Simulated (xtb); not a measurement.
Run report: CH4BFSSi, geometry relaxation (part 3 of 3)

CH4BFSSi; GFN2-xTB, ALPB solvent dmso (xtb 6.7.1). The geometry comes from this level: GFN2-xTB.

Geometry of the input (Å):
```
F  -2.2498  1.6205  -0.5854
B  -1.2470  0.7798  -0.3912
Si 0.4256  0.6694  0.6566
C  0.4726  -1.0341  -0.2620
S  -1.1079  -0.8125  -1.1957
H  0.4267  0.4459  2.1057
H  1.6160  1.4466  0.2980
H  0.3866  -1.9275  0.3505
H  1.2772  -1.1882  -0.9765
```

## The program's output, continued
```
         #    Occupation            Energy/Eh            Energy/eV
      -------------------------------------------------------------
         1        2.0000           -0.8230319             -22.3958
         2        2.0000           -0.7515638             -20.4511
         3        2.0000           -0.7135493             -19.4167
         4        2.0000           -0.5814541             -15.8222
         5        2.0000           -0.5539751             -15.0744
         6        2.0000           -0.5316336             -14.4665
         7        2.0000           -0.5311243             -14.4526
         8        2.0000           -0.4961041             -13.4997
         9        2.0000           -0.4860338             -13.2257
        10        2.0000           -0.4623326             -12.5807
        11        2.0000           -0.4462530             -12.1432
        12        2.0000           -0.4107118             -11.1760
        13        2.0000           -0.3961129             -10.7788
        14        2.0000           -0.3926198             -10.6837 (HOMO)
        15                         -0.2694664              -7.3326 (LUMO)
        16                         -0.2306548              -6.2764
        17                         -0.1958390              -5.3291
        18                         -0.1664059              -4.5281
        19                         -0.1470257              -4.0008
        20                         -0.1035996              -2.8191
        21                         -0.0821432              -2.2352
        22                         -0.0690265              -1.8783
        23                         -0.0035312              -0.0961
        24                          0.0167778               0.4565
        25                          0.0407990               1.1102
       ...                                ...                  ...
        34                          0.7957776              21.6542
      -------------------------------------------------------------
                  HL-Gap            0.1231534 Eh            3.3512 eV
             Fermi-level           -0.3310431 Eh           -9.0081 eV

     #   Z          covCN         q      C6AA      α(0)
     1   9 f        0.726    -0.282    12.120     4.111
     2   5 b        2.561     0.327    17.490     7.160
     3  14 si       3.970     0.416    98.782    19.006
     4   6 c        3.688    -0.144    23.497     6.938
     5  16 s        2.204    -0.251   151.844    20.740
     6   1 h        0.917    -0.077     4.809     3.430
     7   1 h        0.917    -0.077     4.809     3.430
     8   1 h        0.925     0.044     2.398     2.422
     9   1 h        0.925     0.044     2.397     2.421

 Mol. C6AA /au·bohr⁶  :       1754.666783
 Mol. C8AA /au·bohr⁸  :      68195.275587
 Mol. α(0) /au        :         69.657986

Wiberg/Mayer (AO) data.
largest (>0.10) Wiberg bond orders for each atom

 ---------------------------------------------------------------------------
     #   Z sym  total        # sym  WBO       # sym  WBO       # sym  WBO
 ---------------------------------------------------------------------------
     1   9 f    1.158 --     2 b    1.079
     2   5 b    3.365 --     5 s    1.302     1 f    1.079     3 si   0.869
     3  14 si   3.513 --     7 h    0.889     6 h    0.889     2 b    0.869
                             4 c    0.854
     4   6 c    3.913 --     5 s    1.011     9 h    0.985     8 h    0.985
                             3 si   0.854
     5  16 s    2.386 --     2 b    1.302     4 c    1.011
     6   1 h    0.994 --     3 si   0.889
     7   1 h    0.994 --     3 si   0.889
     8   1 h    0.998 --     4 c    0.985
     9   1 h    0.998 --     4 c    0.985
 ---------------------------------------------------------------------------

Topologies differ in total number of bonds
Writing topology from bond orders to xtbtopo.mol

molecular dipole:
                 x           y           z       tot (Debye)
 q only:        1.012       0.283       0.827
   full:        0.798       0.160       0.618       2.598
molecular quadrupole (traceless):
                xx          xy          yy          xz          yz          zz
 q only:       -2.681       2.039       1.108      -3.035      -0.078       1.573
  q+dip:       -2.308       1.704       0.421      -4.608      -2.058       1.887
   full:       -2.454       1.256       0.970      -4.473      -1.658       1.484

           -------------------------------------------------
          |                Geometry Summary                 |
           -------------------------------------------------

      molecular mass/u    :      106.0022162
   center of mass at/Å    :       -0.6633917       0.1726141      -0.3445923
  moments of inertia/u·Å² :        0.1280597E+03   0.1624501E+03   0.2816096E+03
rotational constants/cm⁻¹ :        0.1316388E+00   0.1037712E+00   0.5986171E-01

 * 8 selected distances

     #   Z          #   Z                                           value/Å
     1   9 f        2   5 b                                       1.3278086
     2   5 b        3  14 si                                      1.9782387 (max)
     3  14 si       4   6 c                                       1.9382930
     2   5 b        5  16 s                                       1.7912521
     3  14 si       6   1 h                                       1.4675102
     3  14 si       7   1 h                                       1.4674394
     4   6 c        8   1 h                                       1.0862943
     4   6 c        9   1 h                                       1.0861747 (min)

 * 6 distinct bonds (by element types)

   Z      Z             #   av. dist./Å        max./Å        min./Å
   1 H    6 C           2     1.0862345     1.0862943     1.0861747
   5 B    9 F           1     1.3278086     1.3278086     1.3278086
   1 H   14 Si          2     1.4674748     1.4675102     1.4674394
   5 B   14 Si          1     1.9782387     1.9782387     1.9782387
   6 C   14 Si          1     1.9382930     1.9382930     1.9382930
   5 B   16 S           1     1.7912521     1.7912521     1.7912521

           -------------------------------------------------
          |               Frequency Printout                |
           -------------------------------------------------
 projected vibrational frequencies (cm⁻¹)
eigval :       -0.00    -0.00    -0.00     0.00     0.00     0.00
eigval :       89.38   240.92   266.81   368.36   469.33   499.50
eigval :      512.64   608.38   681.58   703.94   706.88   766.53
eigval :      821.03  1003.73  1122.21  1221.65  1436.23  2215.42
eigval :     2232.04  3011.19  3015.86
 reduced masses (amu)
   1: 22.50   2: 23.97   3: 21.92   4: 24.07   5: 21.26   6: 19.66   7: 13.69   8:  8.40
   9: 22.81  10: 23.64  11:  7.36  12: 22.65  13:  2.03  14:  5.68  15: 14.69  16:  4.94
  17: 13.97  18:  2.92  19: 14.47  20:  1.71  21:  3.50  22: 12.99  23:  1.89  24:  2.12
  25:  1.59  26:  1.99  27:  1.55
 IR intensities (km·mol⁻¹)
   1:  0.27   2:  0.52   3:  0.19   4:  0.42   5:  0.95   6:  0.57   7:  1.63   8: 25.68
   9: 15.85  10:  9.04  11: 11.29  12:  8.30  13:  2.51  14:120.19  15: 48.66  16: 41.64
  17: 62.96  18:332.28  19: 79.51  20:  5.29  21:  2.56  22:460.24  23:  1.42  24:544.98
  25:273.59  26: 16.54  27:  6.95
 Raman intensities (Ä⁴*amu⁻¹)
   1:  0.00   2:  0.00   3:  0.00   4:  0.00   5:  0.00   6:  0.00   7:  0.00   8:  0.00
   9:  0.00  10:  0.00  11:  0.00  12:  0.00  13:  0.00  14:  0.00  15:  0.00  16:  0.00
Molecule has the following symmetry elements: (sigma)
It seems to be the Cs point group
  17:  0.00  18:  0.00  19:  0.00  20:  0.00  21:  0.00  22:  0.00  23:  0.00  24:  0.00
  25:  0.00  26:  0.00  27:  0.00
 output can be read by thermo (or use thermo option).
 writing <g98.out> molden fake output.
 recommended (thermochemical) frequency scaling factor: 1.0
           -------------------------------------------------
          |             Thermodynamic Functions             |
           -------------------------------------------------

cs  symmetry found (for desy threshold:  0.10E+00) used in thermo

          ...................................................
          :                      SETUP                      :
          :.................................................:
          :  # frequencies                          21      :
          :  # imaginary freq.                       0      :
          :  linear?                             false      :
          :  only rotor calc.                    false      :
          :  symmetry                               cs      :
          :  rotational number                       1      :
          :  scaling factor                  1.0000000      :
          :  rotor cutoff                   50.0000000 cm⁻¹ :
          :  imag. cutoff                  -20.0000000 cm⁻¹ :
          :.................................................:

    mode    ω/cm⁻¹     T·S(HO)/kcal·mol⁻¹    T·S(FR)/kcal·mol⁻¹   T·S(vib)
   ------------------------------------------------------------------------
       1     89.38    -1.09529 ( 91.08%)    -0.88418 (  8.92%)    -1.07646
       2    240.92    -0.53551 ( 99.81%)    -0.59062 (  0.19%)    -0.53561
       3    266.81    -0.48205 ( 99.88%)    -0.56039 (  0.12%)    -0.48215
   ------------------------------------------------------------------------

   temp. (K)  partition function   enthalpy   heat capacity  entropy
                                   cal/mol     cal/K/mol   cal/K/mol   J/K/mol
 298.15  VIB   11.5                 2187.389     16.480     12.132
         ROT  0.185E+06              888.752      2.981     27.081
         INT  0.213E+07             3076.141     19.460     39.213
         TR   0.106E+28             1481.254      4.968     39.874
         TOT                        4557.3948    24.4286    79.0869   330.8994

       T/K    H(0)-H(T)+PV         H(T)/Eh          T*S/Eh         G(T)/Eh
   ------------------------------------------------------------------------
    298.15    0.726267E-02    0.573677E-01    0.375767E-01    0.197910E-01
   ------------------------------------------------------------------------

         :::::::::::::::::::::::::::::::::::::::::::::::::::::
         ::                  THERMODYNAMIC                  ::
         :::::::::::::::::::::::::::::::::::::::::::::::::::::
         :: total free energy         -15.133782484003 Eh   ::
         ::.................................................::
         :: total energy              -15.153573493370 Eh   ::
         :: zero point energy           0.050105053085 Eh   ::
         :: G(RRHO) w/o ZPVE           -0.030314043717 Eh   ::
         :: G(RRHO) contrib.            0.019791009368 Eh   ::
         :::::::::::::::::::::::::::::::::::::::::::::::::::::

optimized geometry written to: xtbopt.coord

           -------------------------------------------------
          | TOTAL ENERGY              -15.153573493370 Eh   |
          | TOTAL ENTHALPY            -15.096205769332 Eh   |
          | TOTAL FREE ENERGY         -15.133782484003 Eh   |
          | GRADIENT NORM               0.000191405365 Eh/α |
          | HOMO-LUMO GAP               3.351173871287 eV   |
           -------------------------------------------------

------------------------------------------------------------------------
------------------------------------------------------------------------
 total:
 *  cpu-time:     0 d,  0 h,  0 min,  0.219 sec
 * ratio c/w:     1.000 speedup
 SCF:
 *  cpu-time:     0 d,  0 h,  0 min,  0.005 sec
 * ratio c/w:     0.999 speedup
 ANC optimizer:
 *  cpu-time:     0 d,  0 h,  0 min,  0.018 sec
 * ratio c/w:     1.000 speedup
 analytical hessian:
 *  cpu-time:     0 d,  0 h,  0 min,  0.189 sec
 * ratio c/w:     1.000 speedup
```

## File vibspectrum
```
$vibrational spectrum
#  mode     symmetry     wave number   IR intensity    selection rules
#                         cm**(-1)      (km*mol⁻¹)        IR
     1                      -0.00         0.00000          -
     2                      -0.00         0.00000          -
     3                      -0.00         0.00000          -
     4                       0.00         0.00000          -
     5                       0.00         0.00000          -
     6                       0.00         0.00000          -
     7        a             89.38         1.62724         YES
     8        a            240.92        25.67610         YES
     9        a            266.81        15.85273         YES
    10        a            368.36         9.03882         YES
    11        a            469.33        11.28588         YES
    12        a            499.50         8.29659         YES
    13        a            512.64         2.51344         YES
    14        a            608.38       120.18526         YES
    15        a            681.58        48.66007         YES
    16        a            703.94        41.63550         YES
    17        a            706.88        62.95704         YES
    18        a            766.53       332.27616         YES
    19        a            821.03        79.51481         YES
    20        a           1003.73         5.29090         YES
    21        a           1122.21         2.55945         YES
    22        a           1221.65       460.24218         YES
    23        a           1436.23         1.41893         YES
    24        a           2215.42       544.97717         YES
    25        a           2232.04       273.59318         YES
    26        a           3011.19        16.54113         YES
    27        a           3015.86         6.95008         YES
$end
```

## Standard error
```
normal termination of xtb
```

## Trajectory as extended XYZ (Å, eV, eV/Å), 4 frames, from step=0 to step=3
```
9
Properties=species:S:1:pos:R:3 step=0 energy=-412.34859
F    -2.2498    1.6205   -0.5854
B    -1.2470    0.7798   -0.3912
Si    0.4256    0.6694    0.6566
C     0.4726   -1.0341   -0.2620
S    -1.1079   -0.8125   -1.1957
H     0.4267    0.4459    2.1057
H     1.6160    1.4466    0.2980
H     0.3866   -1.9275    0.3505
H     1.2772   -1.1882   -0.9765
9
Properties=species:S:1:pos:R:3 step=1 energy=-412.34949
F    -2.2520    1.6198   -0.5852
B    -1.2436    0.7821   -0.3898
Si    0.4306    0.6676    0.6574
C     0.4745   -1.0373   -0.2622
S    -1.1077   -0.8114   -1.1946
H     0.4213    0.4487    2.1083
H     1.6160    1.4538    0.2973
H     0.3855   -1.9313    0.3489
H     1.2754   -1.1921   -0.9800
9
Properties=species:S:1:pos:R:3 step=2 energy=-412.34973
F    -2.2562    1.6182   -0.5880
B    -1.2433    0.7835   -0.3888
Si    0.4320    0.6689    0.6580
C     0.4753   -1.0370   -0.2619
S    -1.1088   -0.8108   -1.1941
H     0.4208    0.4468    2.1088
H     1.6196    1.4524    0.2973
H     0.3857   -1.9304    0.3497
H     1.2749   -1.1915   -0.9808
9
Properties=species:S:1:pos:R:3 step=3 energy=-412.34974
F    -2.2564    1.6182   -0.5889
B    -1.2429    0.7840   -0.3888
Si    0.4319    0.6685    0.6577
C     0.4756   -1.0371   -0.2621
S    -1.1099   -0.8111   -1.1929
H     0.4209    0.4472    2.1084
H     1.6196    1.4519    0.2984
H     0.3865   -1.9303    0.3497
H     1.2747   -1.1912   -0.9815
```

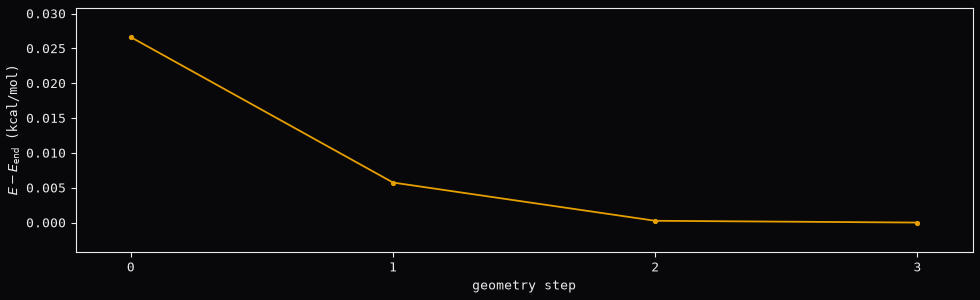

Progress of the relaxation, step by step (steps are counted from 0). Over 3 geometry steps the energy falls by 0.03 kcal/mol. F1 moves most after the best rigid fit: 0.008 Å. By element the largest moves are F 0.008 Å, H 0.007 Å, Si 0.006 Å, B 0.006 Å, C 0.004 Å, S 0.004 Å. Among the contacts that change: F1–B2 1.323 → 1.328 Å. (Atoms are counted from 1 in the order of the input.)

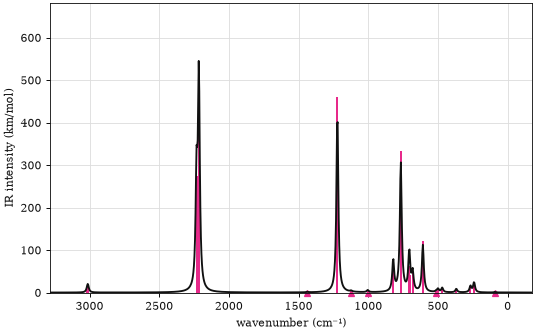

Harmonic infrared spectrum, unscaled: sticks (degenerate modes added up, dark ones marked on the axis) with a Lorentzian envelope of 16 cm⁻¹ full width, scaled to the tallest stick. 21 modes from 89 to 3016 cm⁻¹, none imaginary. The strongest line is at 2215 cm⁻¹ (545 km/mol).

## Summary

```json
{"quantity": "outcome", "value": "converged"}
{"quantity": "electrons treated", "value": "28"}
{"quantity": "total energy", "value": "−15.153573 hartree"}
{"quantity": "dispersion energy", "value": "−0.005829 hartree"}
{"quantity": "solvation energy", "value": "−0.006620 hartree"}
{"quantity": "basis functions", "value": "36"}
{"quantity": "HOMO", "value": "−10.68 eV"}
{"quantity": "LUMO", "value": "−7.33 eV"}
{"quantity": "zero-point energy", "value": "0.050105 hartree"}
{"quantity": "dipole moment", "value": "2.60 D"}
{"quantity": "wavenumbers, lowest and highest", "value": "89 and 3016 cm⁻¹"}
{"quantity": "peak memory", "value": "0.076 GiB"}
```
